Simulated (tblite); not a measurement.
# Run report: C$_{6}$H$_{12}$AlF, geometry relaxation (part 1 of 4)

The run: geometry relaxation of C$_{6}$H$_{12}$AlF, SMILES C=C[CH2][Al]([F])[CH](C)C. Method and program: GFN2-xTB geometry optimisation, gas phase (tblite 0.8.0).

It belongs to a series of runs on one base structure; here: H on Al replaced by iPr.

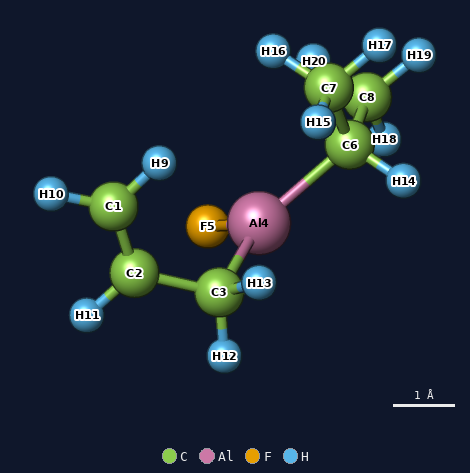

Fig. 1: The structure as given in the input (ball-and-stick view, seen at an oblique angle; atoms are numbered from 1 in the order of the input). Sticks mark near contacts.

## Input
```
{"job": {"kind": "relax", "xc": "GFN2-xTB", "basis": "xTB"}, "charge": 0, "multiplicity": 1}
C      2.862200     0.535200     1.021100
C      2.736400    -0.692700     0.514400
C      1.710100    -1.046100    -0.496800
Al    -0.112300    -1.174300     0.323400
F     -0.415600    -2.377700     1.652400
C     -1.560700     0.101700    -0.223000
C     -1.085300     1.547600    -0.029100
C     -2.834200    -0.161000     0.568500
H      2.189100     1.328200     0.704500
H      3.616800     0.758800     1.760700
H      3.428000    -1.469400     0.854400
H      1.935400    -2.032200    -0.947700
H      1.682900    -0.278900    -1.298000
H     -1.747600    -0.068800    -1.303600
H     -0.177300     1.743700    -0.628600
H     -0.859900     1.743800     1.056300
H     -1.873800     2.254600    -0.356900
H     -3.185600    -1.213200     0.390700
H     -3.644500     0.526300     0.232800
H     -2.669300    -0.015100     1.659200
```

The first line tells a small driver script what to run in tblite; the rest is the geometry in Å.

Run as:
```bash
OMP_NUM_THREADS=1 python <driver script> task.json out
```

## What the program printed
```
step      E/eV     max force
  0    -674.14555    2.400
  1    -674.34465    1.695
  2    -674.41879    1.405
  3    -674.45774    0.311
  4    -674.46538    0.218
  5    -674.47684    0.216
  6    -674.47950    0.170
  7    -674.48407    0.137
  8    -674.48702    0.139
  9    -674.48859    0.097
 10    -674.48946    0.069
 11    -674.49038    0.076
 12    -674.49144    0.090
 13    -674.49238    0.076
 14    -674.49300    0.063
 15    -674.49342    0.046
 16    -674.49379    0.050
 17    -674.49412    0.045
 18    -674.49436    0.036
 19    -674.49455    0.031
 20    -674.49477    0.049
 21    -674.49506    0.066
 22    -674.49542    0.070
 23    -674.49583    0.059
 24    -674.49626    0.049
 25    -674.49677    0.055
 26    -674.49739    0.063
 27    -674.49817    0.083
 28    -674.49898    0.094
 29    -674.49970    0.078
 30    -674.50032    0.067
 31    -674.50085    0.062
 32    -674.50137    0.073
 33    -674.50209    0.085
 34    -674.50312    0.096
 35    -674.50466    0.082
 36    -674.50680    0.106
 37    -674.50926    0.114
 38    -674.51163    0.110
 39    -674.51384    0.153
 40    -674.50890    0.371
 41    -674.51642    0.086
 42    -674.51709    0.066
 43    -674.51866    0.072
 44    -674.51933    0.069
 45    -674.52078    0.085
 46    -674.52146    0.066
 47    -674.52215    0.064
 48    -674.52302    0.088
 49    -674.52450    0.113
 50    -674.52639    0.118
 51    -674.52827    0.091
 52    -674.52880    0.191
 53    -674.52938    0.172
 54    -674.53138    0.073
 55    -674.53206    0.065
 56    -674.53381    0.072
 57    -674.53430    0.073
 58    -674.53516    0.084
 59    -674.53591    0.079
 60    -674.53653    0.074
 61    -674.53753    0.077
 62    -674.53891    0.109
 63    -674.54007    0.076
 64    -674.54106    0.070
 65    -674.54186    0.062
 66    -674.54257    0.057
 67    -674.54326    0.060
 68    -674.54389    0.061
 69    -674.54442    0.053
 70    -674.54487    0.040
 71    -674.54515    0.040
 72    -674.54531    0.030
 73    -674.54544    0.021
 74    -674.54554    0.021
 75    -674.54562    0.022
 76    -674.54570    0.018
 77    -674.54575    0.015
 78    -674.54581    0.018
 79    -674.54587    0.019
 80    -674.54595    0.018
 81    -674.54603    0.018
 82    -674.54610    0.016
 83    -674.54615    0.017
 84    -674.54620    0.018
 85    -674.54627    0.021
 86    -674.54637    0.028
 87    -674.54651    0.031
 88    -674.54665    0.026
 89    -674.54678    0.028
 90    -674.54689    0.022
 91    -674.54696    0.017
 92    -674.54701    0.015
 93    -674.54704    0.014
 94    -674.54707    0.017
 95    -674.54710    0.018
 96    -674.54715    0.019
 97    -674.54719    0.018
 98    -674.54723    0.013
 99    -674.54726    0.014
100    -674.54731    0.015
101    -674.54739    0.022
102    -674.54749    0.028
103    -674.54762    0.029
104    -674.54779    0.032
105    -674.54804    0.034
106    -674.54832    0.040
107    -674.54857    0.033
108    -674.54874    0.027
109    -674.54888    0.030
110    -674.54900    0.026
111    -674.54914    0.023
112    -674.54922    0.022
113    -674.54928    0.018
114    -674.54936    0.018
115    -674.54947    0.021
116    -674.54960    0.027
117    -674.54974    0.029
118    -674.54993    0.035
119    -674.55030    0.044
120    -674.55091    0.063
121    -674.55170    0.075
122    -674.55221    0.136
123    -674.55305    0.056
124    -674.55347    0.064
125    -674.55413    0.118
126    -674.55458    0.087
127    -674.55536    0.075
128    -674.55638    0.056
129    -674.55740    0.072
130    -674.55566    0.303
131    -674.55849    0.098
132    -674.55922    0.093
133    -674.56041    0.100
134    -674.56159    0.112
135    -674.56315    0.072
136    -674.56343    0.169
137    -674.56430    0.108
138    -674.56485    0.049
139    -674.56590    0.065
140    -674.56661    0.060
141    -674.56708    0.052
142    -674.56735    0.035
143    -674.56771    0.035
144    -674.56810    0.092
145    -674.56858    0.049
146    -674.56919    0.045
147    -674.56997    0.054
148    -674.57064    0.063
149    -674.57160    0.075
150    -674.57258    0.060
151    -674.57336    0.049
152    -674.57372    0.041
153    -674.57412    0.037
154    -674.57437    0.039
155    -674.57462    0.038
156    -674.57494    0.043
157    -674.57540    0.042
158    -674.57598    0.048
159    -674.57676    0.060
160    -674.57772    0.060
161    -674.57869    0.052
162    -674.57941    0.056
163    -674.57993    0.060
164    -674.58043    0.059
165    -674.58096    0.047
166    -674.58144    0.032
167    -674.58169    0.031
168    -674.58182    0.039
169    -674.58194    0.031
170    -674.58207    0.035
171    -674.58232    0.028
172    -674.58249    0.028
173    -674.58267    0.034
174    -674.58281    0.033
175    -674.58296    0.028
176    -674.58307    0.019
177    -674.58312    0.014
178    -674.58315    0.010
179    -674.58317    0.010
```

## Trajectory as extended XYZ (Å, eV, eV/Å), 41 of the 180 frames kept, from step=0 to step=179
```
20
Properties=species:S:1:pos:R:3:forces:R:3 step=0 energy=-674.14555
C     2.8622    0.5352    1.0211   -0.0650  -0.4640  -0.1730
C     2.7364   -0.6927    0.5144    0.4790   0.4890   0.4900
C     1.7101   -1.0461   -0.4968   -0.1050  -0.3350  -0.4350
Al   -0.1123   -1.1743    0.3234   -0.3350  -1.5010   1.8420
F    -0.4156   -2.3777    1.6524    0.3800   1.5330  -1.7420
C    -1.5607    0.1017   -0.2230    0.2730  -0.0990  -0.0300
C    -1.0853    1.5476   -0.0291    0.0790   0.4510   0.3080
C    -2.8342   -0.1610    0.5685   -0.8490  -0.3520   0.0410
H     2.1891    1.3282    0.7045    0.2460  -0.1220   0.1710
H     3.6168    0.7588    1.7607   -0.1450   0.1110  -0.1480
H     3.4280   -1.4694    0.8544   -0.3350   0.1770  -0.1540
H     1.9354   -2.0322   -0.9477    0.1360   0.3690  -0.0350
H     1.6829   -0.2789   -1.2980    0.0160  -0.3720   0.2390
H    -1.7476   -0.0688   -1.3036   -0.1620   0.2530   0.2460
H    -0.1773    1.7437   -0.6286   -0.3920  -0.0460   0.3660
H    -0.8599    1.7438    1.0563   -0.1870  -0.1230  -1.0610
H    -1.8738    2.2546   -0.3569    0.4190  -0.2700   0.1970
H    -3.1856   -1.2132    0.3907    0.2650   0.8580   0.2900
H    -3.6445    0.5263    0.2328    0.4150  -0.4120   0.3180
H    -2.6693   -0.0151    1.6592   -0.1320  -0.1450  -0.7310
20
Properties=species:S:1:pos:R:3:forces:R:3 step=4 energy=-674.46538
C     2.8625    0.5292    1.0209    0.0250   0.0420   0.0370
C     2.7414   -0.6875    0.5170   -0.0320  -0.0790  -0.0220
C     1.7035   -1.0579   -0.4946   -0.0700  -0.1110   0.0990
Al   -0.1185   -1.2155    0.3794    0.0810   0.1540  -0.0760
F    -0.4018   -2.3213    1.5873    0.0260   0.1330  -0.1710
C    -1.5514    0.0942   -0.2141    0.0580  -0.0770   0.0510
C    -1.0870    1.5481   -0.0279   -0.0230  -0.0920  -0.0240
C    -2.8462   -0.1649    0.5640    0.0330  -0.0030  -0.0470
H     2.2000    1.3244    0.7124    0.0550   0.0220   0.0510
H     3.6120    0.7664    1.7554    0.0070   0.0730  -0.0230
H     3.4165   -1.4667    0.8498   -0.0660  -0.0310  -0.0220
H     1.9486   -2.0212   -0.9551    0.1760   0.0420  -0.0860
H     1.6800   -0.2970   -1.2875   -0.1090  -0.1480   0.1030
H    -1.7546   -0.0549   -1.2895   -0.0360   0.0950   0.1250
H    -0.1898    1.7432   -0.6138    0.0070  -0.0080   0.0370
H    -0.8652    1.7424    1.0222   -0.0060   0.0300  -0.0700
H    -1.8603    2.2476   -0.3502    0.0040  -0.0230  -0.0060
H    -3.1811   -1.1904    0.4023   -0.0360   0.0090   0.0550
H    -3.6367    0.5144    0.2440   -0.0390   0.0010   0.0210
H    -2.6770   -0.0220    1.6326   -0.0530  -0.0280  -0.0320
20
Properties=species:S:1:pos:R:3:forces:R:3 step=9 energy=-674.48859
C     2.8656    0.5284    1.0236    0.0060   0.0070   0.0110
C     2.7371   -0.6917    0.5259    0.0250  -0.0200  -0.0360
C     1.7078   -1.0832   -0.4858    0.0230   0.0150  -0.0090
Al   -0.1054   -1.1876    0.3622   -0.0300  -0.0920   0.0100
F    -0.3985   -2.2958    1.5550   -0.0130   0.0170  -0.0050
C    -1.5524    0.0928   -0.2067   -0.0140   0.0000  -0.0050
C    -1.0866    1.5458   -0.0282   -0.0380  -0.0310  -0.0050
C    -2.8510   -0.1686    0.5665    0.0480   0.0290  -0.0080
H     2.2096    1.3315    0.7219    0.0040  -0.0150  -0.0140
H     3.6188    0.7797    1.7499    0.0200  -0.0230  -0.0080
H     3.4054   -1.4788    0.8496    0.0100   0.0110   0.0630
H     1.9939   -2.0197   -0.9728    0.0840  -0.0340  -0.0020
H     1.6478   -0.3205   -1.2690   -0.0080   0.0510  -0.0270
H    -1.7648   -0.0403   -1.2786   -0.0360   0.0130  -0.0040
H    -0.1857    1.7376   -0.6105   -0.0170  -0.0080   0.0090
H    -0.8659    1.7506    1.0180   -0.0050   0.0340   0.0150
H    -1.8624    2.2372   -0.3567   -0.0010   0.0530  -0.0230
H    -3.1909   -1.1930    0.4111   -0.0030   0.0070   0.0020
H    -3.6391    0.5131    0.2448   -0.0290  -0.0070   0.0090
H    -2.6885   -0.0266    1.6345   -0.0260  -0.0060   0.0270
20
Properties=species:S:1:pos:R:3:forces:R:3 step=13 energy=-674.49238
C     2.8681    0.5267    1.0242    0.0160  -0.0100  -0.0270
C     2.7421   -0.6932    0.5241   -0.0080   0.0110   0.0210
C     1.7171   -1.0884   -0.4910   -0.0030  -0.0170   0.0000
Al   -0.1068   -1.1979    0.3526    0.0280   0.0060  -0.0580
F    -0.4033   -2.2922    1.5533   -0.0290  -0.0370   0.0380
C    -1.5562    0.0944   -0.2072    0.0030   0.0010   0.0150
C    -1.0920    1.5471   -0.0274    0.0110   0.0330  -0.0070
C    -2.8510   -0.1668    0.5699   -0.0560  -0.0220   0.0150
H     2.2131    1.3297    0.7202    0.0210  -0.0070  -0.0150
H     3.6254    0.7764    1.7470   -0.0080  -0.0150   0.0040
H     3.4053   -1.4792    0.8644   -0.0090   0.0190   0.0010
H     2.0235   -2.0228   -0.9763    0.0050   0.0720  -0.0150
H     1.6389   -0.3165   -1.2686    0.0490  -0.0500   0.0290
H    -1.7762   -0.0349   -1.2791   -0.0180   0.0110   0.0270
H    -0.1890    1.7335   -0.6081   -0.0010   0.0070   0.0030
H    -0.8694    1.7593    1.0189   -0.0410  -0.0060  -0.0400
H    -1.8620    2.2441   -0.3635    0.0160  -0.0070   0.0090
H    -3.1928   -1.1910    0.4132    0.0110   0.0000   0.0040
H    -3.6437    0.5106    0.2473    0.0040   0.0030   0.0200
H    -2.6962   -0.0281    1.6407    0.0100   0.0070  -0.0260
20
Properties=species:S:1:pos:R:3:forces:R:3 step=18 energy=-674.49436
C     2.8734    0.5269    1.0201   -0.0020   0.0060   0.0100
C     2.7423   -0.6947    0.5280    0.0020  -0.0120   0.0030
C     1.7226   -1.0931   -0.4901   -0.0070  -0.0010  -0.0080
Al   -0.1069   -1.2069    0.3424   -0.0220   0.0150   0.0110
F    -0.4117   -2.2928    1.5528   -0.0130   0.0010  -0.0240
C    -1.5600    0.0962   -0.2043    0.0080  -0.0120  -0.0100
C    -1.0942    1.5499   -0.0295   -0.0100  -0.0110   0.0030
C    -2.8558   -0.1678    0.5733    0.0210   0.0080   0.0010
H     2.2202    1.3296    0.7142    0.0190   0.0180  -0.0210
H     3.6278    0.7719    1.7469    0.0020   0.0100   0.0090
H     3.4042   -1.4781    0.8735    0.0020  -0.0190   0.0100
H     2.0432   -2.0150   -0.9851   -0.0020  -0.0220  -0.0060
H     1.6455   -0.3209   -1.2648    0.0200   0.0300   0.0000
H    -1.7869   -0.0301   -1.2744   -0.0030  -0.0080  -0.0090
H    -0.1887    1.7333   -0.6073   -0.0070   0.0020   0.0110
H    -0.8794    1.7643    1.0162   -0.0010   0.0040   0.0100
H    -1.8614    2.2477   -0.3679   -0.0070  -0.0060  -0.0190
H    -3.1933   -1.1931    0.4154    0.0000   0.0120   0.0090
H    -3.6478    0.5108    0.2526   -0.0040  -0.0100   0.0080
H    -2.6982   -0.0275    1.6424    0.0030  -0.0050   0.0110
20
Properties=species:S:1:pos:R:3:forces:R:3 step=22 energy=-674.49542
C     2.8765    0.5270    1.0190    0.0040  -0.0260  -0.0050
C     2.7419   -0.6979    0.5332    0.0040   0.0090  -0.0120
C     1.7253   -1.0949   -0.4913    0.0190   0.0180  -0.0040
Al   -0.1113   -1.2076    0.3389    0.0620   0.0140  -0.0300
F    -0.4224   -2.2949    1.5454   -0.0120  -0.0110  -0.0130
C    -1.5619    0.0961   -0.2055   -0.0110   0.0110   0.0020
C    -1.0975    1.5499   -0.0301   -0.0040   0.0130  -0.0050
C    -2.8545   -0.1672    0.5771   -0.0200  -0.0100   0.0100
H     2.2325    1.3346    0.7025    0.0280  -0.0260  -0.0040
H     3.6283    0.7720    1.7497   -0.0130   0.0030  -0.0100
H     3.4028   -1.4826    0.8814   -0.0370   0.0110   0.0170
H     2.0504   -2.0144   -0.9920   -0.0280   0.0240   0.0360
H     1.6592   -0.3155   -1.2614   -0.0130  -0.0050   0.0140
H    -1.7938   -0.0306   -1.2746    0.0050   0.0000  -0.0020
H    -0.1895    1.7344   -0.6038   -0.0030  -0.0050   0.0140
H    -0.8879    1.7673    1.0170   -0.0130  -0.0070  -0.0240
H    -1.8633    2.2462   -0.3762    0.0000  -0.0100   0.0020
H    -3.1932   -1.1922    0.4197    0.0050  -0.0020   0.0120
H    -3.6504    0.5086    0.2590    0.0130   0.0020   0.0070
H    -2.6962   -0.0278    1.6466    0.0140  -0.0010  -0.0070
20
Properties=species:S:1:pos:R:3:forces:R:3 step=27 energy=-674.49817
C     2.8904    0.5229    1.0146    0.0400   0.0490  -0.0050
C     2.7446   -0.7048    0.5431    0.0120   0.0030   0.0210
C     1.7394   -1.0890   -0.4932   -0.0310   0.0120   0.0040
Al   -0.1022   -1.2033    0.3205   -0.0820   0.0120   0.0090
F    -0.4545   -2.3004    1.5087    0.0300  -0.0060  -0.0290
C    -1.5694    0.0964   -0.2071    0.0260  -0.0210   0.0000
C    -1.1100    1.5516   -0.0357    0.0000  -0.0090  -0.0030
C    -2.8538   -0.1698    0.5900    0.0290  -0.0060  -0.0110
H     2.2766    1.3383    0.6658   -0.0360   0.0130  -0.0200
H     3.6271    0.7725    1.7562    0.0460  -0.0190   0.0400
H     3.3809   -1.4963    0.9154   -0.0100  -0.0390   0.0400
H     2.0589   -2.0073   -0.9960    0.0030  -0.0120  -0.0040
H     1.6867   -0.2996   -1.2514   -0.0300   0.0050  -0.0510
H    -1.8106   -0.0315   -1.2745   -0.0010  -0.0010   0.0140
H    -0.1903    1.7347   -0.5902   -0.0060  -0.0010  -0.0220
H    -0.9184    1.7740    1.0127   -0.0180   0.0090   0.0110
H    -1.8723    2.2412   -0.4000    0.0020   0.0220   0.0030
H    -3.1922   -1.1951    0.4381    0.0020  -0.0090   0.0030
H    -3.6531    0.5055    0.2801    0.0120  -0.0040   0.0060
H    -2.6828   -0.0293    1.6573    0.0130   0.0010  -0.0060
20
Properties=species:S:1:pos:R:3:forces:R:3 step=31 energy=-674.50085
C     2.9117    0.5261    1.0088   -0.0010  -0.0260   0.0040
C     2.7483   -0.7072    0.5549   -0.0420   0.0130   0.0000
C     1.7466   -1.0779   -0.4931   -0.0130  -0.0100   0.0070
Al   -0.1052   -1.1973    0.3049    0.0120  -0.0090  -0.0070
F    -0.4741   -2.3094    1.4708    0.0290  -0.0470   0.0100
C    -1.5730    0.0954   -0.2089   -0.0210   0.0290  -0.0170
C    -1.1206    1.5530   -0.0413   -0.0030   0.0150   0.0070
C    -2.8486   -0.1745    0.5997    0.0000   0.0040   0.0090
H     2.3096    1.3400    0.6319    0.0550   0.0060   0.0280
H     3.6342    0.7687    1.7686    0.0020   0.0110  -0.0190
H     3.3538   -1.5129    0.9536   -0.0440   0.0330  -0.0060
H     2.0609   -2.0003   -0.9949   -0.0030   0.0220   0.0070
H     1.7010   -0.2872   -1.2535    0.0000  -0.0360   0.0150
H    -1.8235   -0.0334   -1.2729   -0.0090  -0.0040  -0.0260
H    -0.1927    1.7345   -0.5836   -0.0220   0.0070  -0.0040
H    -0.9487    1.7807    1.0097    0.0120   0.0090  -0.0030
H    -1.8790    2.2412   -0.4185    0.0140  -0.0030  -0.0050
H    -3.1896   -1.2006    0.4548    0.0170   0.0160  -0.0040
H    -3.6506    0.5022    0.2991    0.0050  -0.0210  -0.0020
H    -2.6659   -0.0304    1.6645    0.0100  -0.0110   0.0060
```

Cost: the GFN2-xTB geometry optimisation behind this (20 atoms in its input) took 2.5 s on one thread of Arm Neoverse N1, with a peak memory of 0.18 GiB. The host was shared with other jobs.
